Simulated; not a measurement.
# The potential step between two gates: 1T-PdS2 bilayer, AA

Two oppositely charged gates put a neutral stack in a displacement field D. The voltage between them is D/ε₀ times an electrical distance, shorter than the real one because the stack screens.

Set-up. Plane waves with PAW datasets (the program's set soft_2), r2SCAN-D4; isolated slab, charged sheets 4 Å from the outer atoms behind model barriers, atoms held. Voltages count from the uncharged case.

```tsv
run	D/ε₀ (V/nm)	step in an electron's potential, upper less lower gate (eV)
run 1	−1.810	−1.181
run 2	0.000	0.000
run 3	0.905	0.590
run 4	1.810	1.181
run 5	2.714	1.771
run 6	3.619	?
```

Q: Estimate the withheld value from the rows shown.

A least-squares line through the 5 rows shown has slope 0.6525 and intercept −0.0001; no row lies more than 0.001 eV off it. The size of the slope, 0.652 nm, is the electrical distance; the sheets are 1.566 nm apart, and screening reaches beyond the outer atoms. At 3.619 it gives 0.6525 × 3.619 + (−0.0001) = 2.361 eV, beyond the rows fitted. Rounding and scatter of the rows alone allow about ±0.001 eV there.

The run itself gives 2.361 eV: a miss of 0.000 eV, or 0.0 % of the value. Screening stays linear to within 1 % over this range.

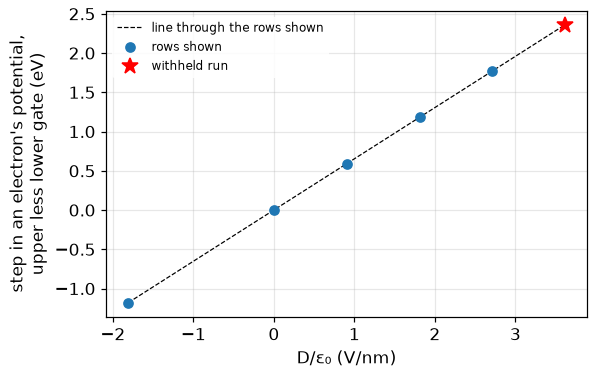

The fit and the withheld run.

Caveats: The gates are model sheets, not atoms.

Measured cost of this study's runs, whether or not they are used above (r2SCAN-D4, PdS2, 6 atoms, cutoff 500 eV), all on 4 threads of Arm Neoverse N1, shared host:

| run | k-mesh | runs | wall time |
| --- | --- | --- | --- |
| cell relaxation | 12×12×1 | 1 | 2.7 min |
| SCF, bands and DOS | 24×24×1 | 3 | 3.6 to 4 min each |
| SCF and bands | 24×24×1 | 3 | 3.7 to 3.9 min each |

[Logs are printed without paths, hosts, clocks, repeated set-up lines and the standing remarks that a program may print on its own settings, such as how far it seeks lower states.]
